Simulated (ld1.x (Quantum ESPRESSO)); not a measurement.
# Pseudopotential generation for samarium: PAW, PBEsol

Aim: build the potential from the settings below, then test how well it stands in for the atom: other configurations, scattering, ghost states and the plane-wave cutoff that it needs.

Method: ld1.x (Quantum ESPRESSO) 7.5, PBEsol, scalar-relativistic.

**1. The design**

The settings as typed:

- element: samarium (Sm, Z = 62)
- type: PAW
- frozen core: [Kr]
- valence charge: 26
- reference configuration: 4d10 4f6 5s2 5p6 5d0 6s2 6p0
- partial waves: 5s (bound): rcut 2.15, rcutus 2.55 bohr; 6s (bound): rcut 2.15, rcutus 2.55 bohr; 5p (bound): rcut 2.70, rcutus 3.00 bohr; 6p (bound, empty): rcut 2.70, rcutus 3.00 bohr; 4d (bound): rcut 0.90, rcutus 1.15 bohr; 5d (bound, empty): rcut 0.90, rcutus 1.15 bohr; 4f (bound): rcut 0.85, rcutus 1.05 bohr; 4f channel at 0.55 Ry: rcut 0.85, rcutus 1.05 bohr
- local potential: all-electron potential smoothed inside 0.80 bohr (lloc = -2)
- core correction: Bessel-smoothed model core, default radius (core density twice the valence density)
- augmentation charge: PSQ, inside the norm-conserving radii

An earlier all-electron run gives the scale for the radii.

All-electron outer shells of the reference configuration (PBEsol, scalar-relativistic, ld1.x):

```
shell  level (eV)  outermost node (bohr)  outermost maximum (bohr)
   4s     -331.67                   0.30                      0.54
   4p     -247.18                   0.30                      0.56
   4d     -128.69                   0.28                      0.59
   5s      -43.30                   0.69                      1.27
   5p      -23.25                   0.74                      1.43
   6s       -3.60                   1.70                      3.66
   4f       -2.51                      –                      0.61
   5d       -1.70                   0.84                      2.17
   6p       -1.19                   2.06                      4.94
```

**2. Generation**

Input file Sm.in:

```
 &input
   title='Sm', zed=62., rel=1, dft='PBESOL', iswitch=3,
   config='[Xe] 4f6 5d0 6s2 6p0',
   nld=4, rlderiv=3.25, eminld=-11.0, emaxld=5.0, deld=0.04
 /
 &inputp
   pseudotype=3, lpaw=.true., tm=.true., lloc=-2, rcloc=0.80,
   nlcc=.true., new_core_ps=.true.,
   which_augfun='PSQ', rmatch_augfun_nc=.true.,
   file_pseudopw='Sm.UPF', file_wfcaegen='ae.wfc', file_wfcncgen='nc.wfc', file_beta='beta', file_chi='chi', file_wfcusgen='us.wfc'
 /
8
5S  1  0   2.00   0.00  2.15  2.55  0.0
6S  2  0   2.00   0.00  2.15  2.55  0.0
5P  2  1   6.00   0.00  2.70  3.00  0.0
6P  3  1   0.00   0.00  2.70  3.00  0.0
4D  3  2  10.00   0.00  0.90  1.15  0.0
5D  4  2   0.00   0.00  0.90  1.15  0.0
4F  4  3   6.00   0.00  0.85  1.05  0.0
4F  4  3   0.00   0.55  0.85  1.05  0.0
 &test
   configts(1)='4d10 4f6 5s2 5p6 5d0 6s2 6p0'
 /
```

Command:

```console
$ ld1.x < Sm.in > Sm.out
```

What the program wrote to Sm.out (without the banner and most projector matrices):

```text
     Program LD1 v.7.5
     --------------------------- All-electron run ----------------------------

     Sm
     scalar relativistic calculation

     atomic number is 62.00
     dft =PBESOL   lsd =0 sic =0 latt =0  beta=0.20 tr2=1.0E-14
     Exchange-correlation= PBESOL
                           (   1   4  10   8   0   0   0)
     mesh =1259 r(mesh) =  99.27220 a.u. xmin = -7.00 dx = 0.01250
     1 Ry =  13.60569312 eV, c = 137.03599908

     n l     nl                  e(Ry)          e(Ha)          e(eV)
     1 0     1S 1( 2.00)     -3429.4609     -1714.7305    -46660.1929
     2 0     2S 1( 2.00)      -560.4290      -280.2145     -7625.0243
     2 1     2P 1( 6.00)      -499.9710      -249.9855     -6802.4517
     3 0     3S 1( 2.00)      -122.7710       -61.3855     -1670.3848
     3 1     3P 1( 6.00)      -103.8747       -51.9373     -1413.2867
     4 0     4S 1( 2.00)       -24.3776       -12.1888      -331.6737
     4 1     4P 1( 6.00)       -18.1675        -9.0837      -247.1809
     3 2     3D 1(10.00)       -78.2849       -39.1424     -1065.1201
     5 0     5S 1( 2.00)        -3.1824        -1.5912       -43.2991
     5 1     5P 1( 6.00)        -1.7085        -0.8543       -23.2454
     4 2     4D 1(10.00)        -9.4584        -4.7292      -128.6883
     4 3     4F 1( 6.00)        -0.1844        -0.0922        -2.5083
     5 2     5D 1( 0.00)        -0.1249        -0.0624        -1.6991
     6 0     6S 1( 2.00)        -0.2646        -0.1323        -3.6004
     6 1     6P 1( 0.00)        -0.0876        -0.0438        -1.1916

     final scf error:  2.8E-15 reached in  29 iterations

     Etot =  -20847.073605 Ry,  -10423.536802 Ha, -283638.885979 eV

     Ekin =   22284.230085 Ry,   11142.115042 Ha,  303192.396016 eV
     Encl =  -50759.764611 Ry,  -25379.882306 Ha, -690621.780299 eV
     Eh   =    8091.569994 Ry,    4045.784997 Ha,  110091.418222 eV
     Exc  =    -463.109072 Ry,    -231.554536 Ha,   -6300.919916 eV

     normalization and overlap integrals

     s(1S/1S) =  1.000000  <r> =   0.0227  <r2> =    0.0007  r(max) =   0.0144
     s(2S/2S) =  1.000000  <r> =   0.0970  <r2> =    0.0111  r(max) =   0.0819
     s(2P/2P) =  1.000000  <r> =   0.0855  <r2> =    0.0089  r(max) =   0.0662
     s(3S/3S) =  1.000000  <r> =   0.2550  <r2> =    0.0743  r(max) =   0.2341
     s(3P/3P) =  1.000000  <r> =   0.2534  <r2> =    0.0744  r(max) =   0.2283
     s(4S/4S) =  1.000000  <r> =   0.5793  <r2> =    0.3787  r(max) =   0.5408
     s(4P/4P) =  1.000000  <r> =   0.6134  <r2> =    0.4280  r(max) =   0.5615
     s(3D/3D) =  1.000000  <r> =   0.2310  <r2> =    0.0628  r(max) =   0.1869
     s(5S/5S) =  1.000000  <r> =   1.4093  <r2> =    2.2363  r(max) =   1.2654
     s(5P/5P) =  1.000000  <r> =   1.6611  <r2> =    3.1422  r(max) =   1.4339
     s(4D/4D) =  1.000000  <r> =   0.6709  <r2> =    0.5225  r(max) =   0.5903
     s(4F/4F) =  1.000000  <r> =   1.0190  <r2> =    1.4706  r(max) =   0.6129
     s(5D/5D) =  1.000000  <r> =   3.3263  <r2> =   13.9297  r(max) =   2.1660
     s(6S/6S) =  1.000000  <r> =   4.2999  <r2> =   20.9977  r(max) =   3.6615
     s(6P/6P) =  1.000000  <r> =   5.9959  <r2> =   41.4113  r(max) =   4.9425

     ------------------------ End of All-electron run ------------------------

     --------------------- Generating PAW atomic setup --------------------

      Generating local potential from pseudized AE potential:
      Matching radius rcloc =   0.8000
      Enforcing V''(0)=0 (lloc=-2)

      Local pseudo, rcloc= 0.797 Estimated cut-off energy=    49.12 Ry

      Computing core charge for nlcc:

       r > 0.40 : true rho core
      Core charge pseudized with two Bessel functions
      Integrated core pseudo-charge :  22.65
      Wfc-us  5S rcutus= 2.580  Estimated cut-off energy=     8.56 Ry
      Wfc-us  6S rcutus= 2.580  Estimated cut-off energy=    17.43 Ry
      Wfc-us  5P rcutus= 2.998  Estimated cut-off energy=     9.70 Ry
      Wfc-us  6P rcutus= 2.998  Estimated cut-off energy=    18.19 Ry
      Wfc-us  4D rcutus= 1.159  Estimated cut-off energy=    91.53 Ry
      Wfc-us  5D rcutus= 1.159  Estimated cut-off energy=    72.83 Ry
      Wfc-us  4F rcutus= 1.049  Estimated cut-off energy=   141.98 Ry
      Wfc-us  4F rcutus= 1.049  Estimated cut-off energy=   145.93 Ry

     Required augmentation: PSQ   radius:    3.000000

     Q pseudized with Bessel functions
     Expected ecutrho=     793.2488 due to l1=  3   l2=  3

     Estimated PAW energy =-1036.379116 Ryd

     The PAW screened D coefficients
    11.15986     9.65690     0.00000     0.00000     0.00000     0.00000
     0.00000     0.00000
     9.65690     7.43434     0.00000     0.00000     0.00000     0.00000
     0.00000     0.00000
     0.00000     0.00000     0.34209     1.71279     0.00000     0.00000
     0.00000     0.00000
     0.00000     0.00000     1.71279     1.74096     0.00000     0.00000
     0.00000     0.00000
     0.00000     0.00000     0.00000     0.00000    -6.33536    -0.84632
     0.00000     0.00000
     0.00000     0.00000     0.00000     0.00000    -0.84632     0.03497
     0.00000     0.00000
     0.00000     0.00000     0.00000     0.00000     0.00000     0.00000
    -2.25905    -1.38634
     0.00000     0.00000     0.00000     0.00000     0.00000     0.00000
    -1.38634    -0.84525

     The PAW descreened D coefficients (US)
     5.57419     2.91375     0.00000     0.00000     0.00000     0.00000
     0.00000     0.00000
     2.91375    -0.40323     0.00000     0.00000     0.00000     0.00000
     0.00000     0.00000
     0.00000     0.00000     6.37973    -0.39065     0.00000     0.00000
     0.00000     0.00000
     0.00000     0.00000    -0.39065    -3.68301     0.00000     0.00000
     0.00000     0.00000
     0.00000     0.00000     0.00000     0.00000    11.67909     3.14128
     0.00000     0.00000
     0.00000     0.00000     0.00000     0.00000     3.14128     0.81182
     0.00000     0.00000
     0.00000     0.00000     0.00000     0.00000     0.00000     0.00000
     8.41925     5.69014
     0.00000     0.00000     0.00000     0.00000     0.00000     0.00000
     5.69014     3.83384

     ------------------- End of pseudopotential generation -------------------

     [... the all-electron block is printed once more ...]


     Computing logarithmic derivative in   3.25156
     Computing logarithmic derivative in   3.25156
     Computing the partial wave expansion
     R is outside the sphere for l=    0 j= 0.00
     R is outside the sphere for l=    0 j= 0.00
     R is outside the sphere for l=    1 j= 0.00
     R is outside the sphere for l=    1 j= 0.00
     R is outside the sphere for l=    2 j= 0.00
     R is outside the sphere for l=    2 j= 0.00
     R is outside the sphere for l=    3 j= 0.00
     R is outside the sphere for l=    3 j= 0.00

     ---------------------- Testing the pseudopotential ----------------------

     Sm
     scalar relativistic calculation

     atomic number is 62.00   valence charge is 26.00
     dft = SLA  PW   PSX  PSC   lsd =0 sic =0 latt =0  beta=0.20 tr2=1.0E-14
     mesh =1259 r(mesh) =  99.27220 xmin = -7.00 dx = 0.01250

     n l     nl             e AE (Ry)        e PS (Ry)    De AE-PS (Ry)
     3 2     4D   1(10.00)       -9.45841       -9.45851        0.00010
     4 3     4F   1( 6.00)       -0.18435       -0.18441        0.00006
     1 0     5S   1( 2.00)       -3.18243       -3.18251        0.00009
     2 1     5P   1( 6.00)       -1.70850       -1.70858        0.00008
     4 2     5D   1( 0.00)       -0.12488       -0.12489        0.00001
     2 0     6S   1( 2.00)       -0.26463       -0.26465        0.00003
     3 1     6P   1( 0.00)       -0.08758       -0.08761        0.00002

     eps = 9.1E-15  iter =  9

     Etot =  -20847.073605 Ry,  -10423.536802 Ha, -283638.885979 eV
     Etotps = -1036.378940 Ry,    -518.189470 Ha,  -14100.653812 eV

     Ekin =     942.493505 Ry,     471.246753 Ha,   12823.277404 eV
     Encl =   -2055.732724 Ry,   -1027.866362 Ha,  -27969.668583 eV
     Ehrt =     539.969279 Ry,     269.984639 Ha,    7346.656303 eV
     Ecxc =    -463.109000 Ry,    -231.554500 Ha,   -6300.918935 eV
     (Ecc =    -118.340595 Ry,     -59.170297 Ha,   -1610.105815 eV)

     ---------------------- End of pseudopotential test ----------------------
```

Run time: 3.5 s. Hardware: 1 thread of Neoverse-V1, shared host. (Generation and the later configuration tests together.)

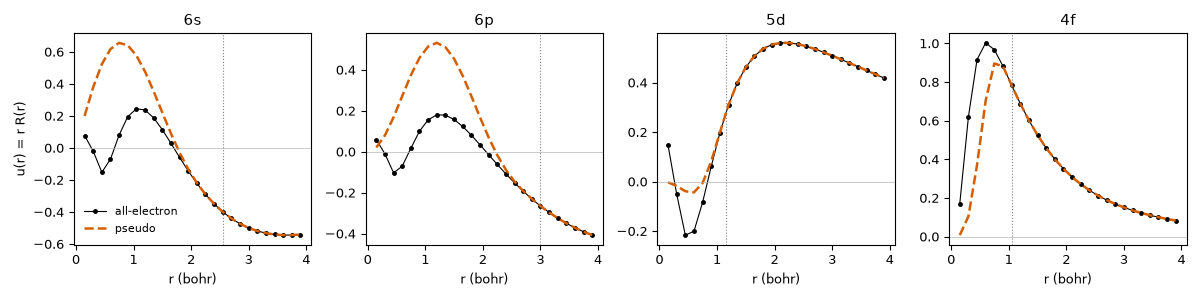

Bound waves of the atom and their pseudo partners (6s, 6p, 5d, 4f), with the matching radii dotted. The curves join 26 sampled radii, too few to resolve the innermost nodes.

(Part 1 of 2 ends here.)
